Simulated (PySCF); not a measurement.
## Electronic structure of C5H11FSi (SMILES FC[C@H]1CC[SiH2]C1) in real space

| atom | x (Å) | y (Å) | z (Å) |
| --- | --- | --- | --- |
| F | 1.9504 | -1.2723 | 1.3703 |
| C | 2.0289 | -0.8119 | 0.0764 |
| C | 0.7341 | -0.1203 | -0.3370 |
| C | -0.4686 | -1.0649 | -0.2689 |
| C | -1.7306 | -0.2541 | -0.5671 |
| Si | -1.4356 | 1.4223 | 0.2932 |
| C | 0.4237 | 1.0925 | 0.5478 |
| H | 2.2351 | -1.6863 | -0.5505 |
| H | 2.8785 | -0.1213 | 0.0435 |
| H | 0.8659 | 0.2102 | -1.3735 |
| H | -0.3504 | -1.8977 | -0.9661 |
| H | -0.5260 | -1.4768 | 0.7404 |
| H | -2.6187 | -0.7843 | -0.2299 |
| H | -1.8340 | -0.1211 | -1.6449 |
| H | -1.7006 | 2.5617 | -0.5902 |
| H | -2.1600 | 1.5716 | 1.5569 |
| H | 0.6247 | 0.8292 | 1.5870 |
| H | 1.0744 | 1.9298 | 0.3008 |

Geometry: GFN2-xTB.

Computed with PBE0/pcSseg-1, SCF density, gas phase, non-relativistic in PySCF.

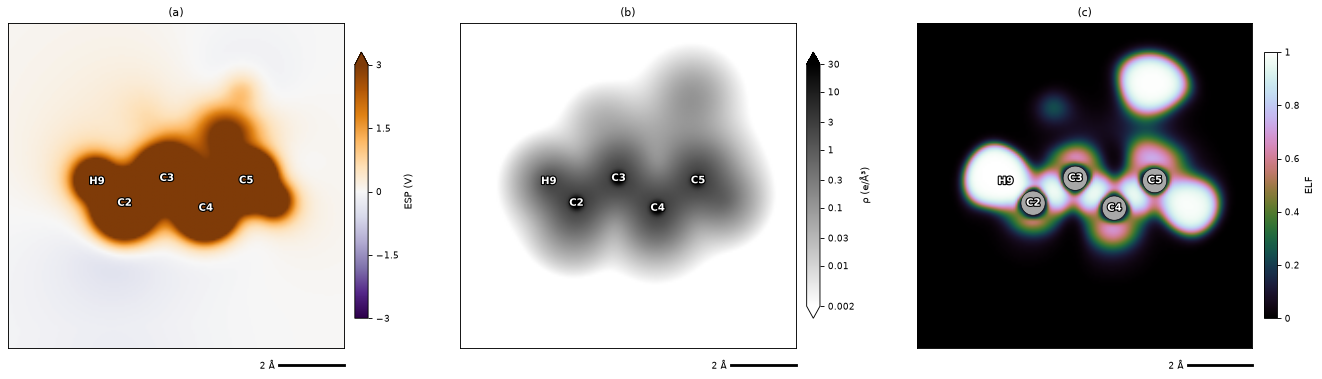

Figure 1. (a) molecular electrostatic potential; (b) total electron density; (c) ELF on the plane of atoms C2, C3 and C4. Grey discs cover the atomic cores in the ELF map.

### What do the fields say about this system?

- Atoms in the plane: C and H.
- C–C (1.53 Å): ρ is about 1.7 e/Å³ halfway; the ELF peaks at about 0.95 between the atoms; a shared electron pair.
- C–H (1.10 Å): ρ at the midpoint is about 2 e/Å³; the ELF climbs to about 1 towards the hydrogen, as it does in any bond to H; an ordinary covalent bond to hydrogen.
- In this plane, outside the dense part of the molecule, the potential is most negative (−0.4 V) near F1, which lies off the plane.

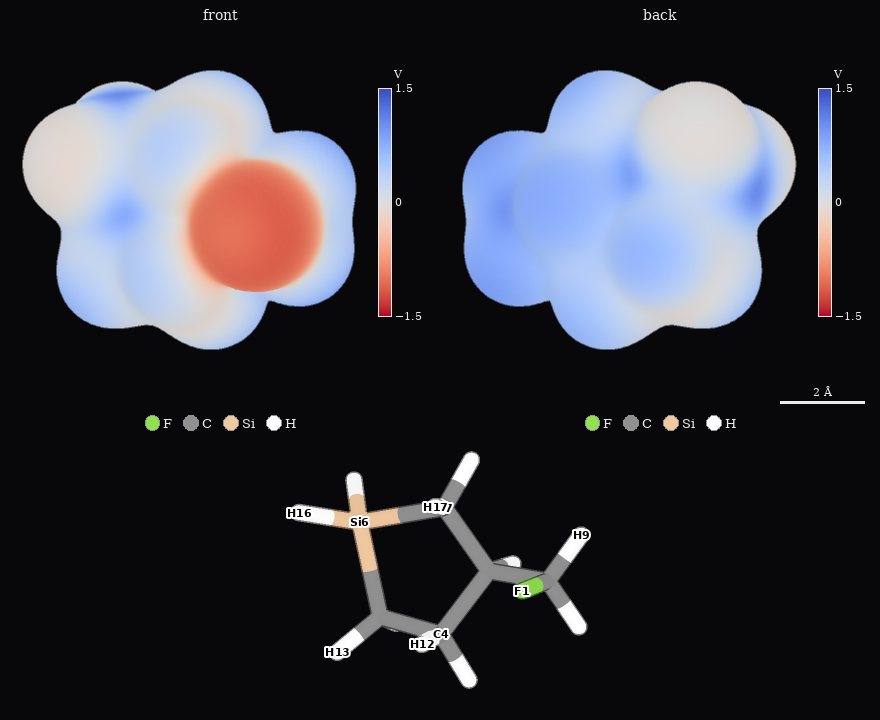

Figure 2. The molecular electrostatic potential painted on the density surface at 0.002 e/bohr³, seen from the front and from behind; the colour scale runs from red (negative) to blue (positive). The bare structure is drawn below in the same view.

### Describe the electrostatic potential map.

The most negative region (about −1.1 V) lies over F1, the most positive (about +0.9 V) over C2 and Si6.

### How polar is the molecule by this calculation?

Its dipole moment is 1.66 D.

The PBE0/pcSseg-1 NMR shielding run behind this (18 atoms in its input) needed 61 s (wall time) on one thread of Arm Neoverse N1, with a peak memory of 0.83 GiB. The host was shared with other jobs, which can slow a run.
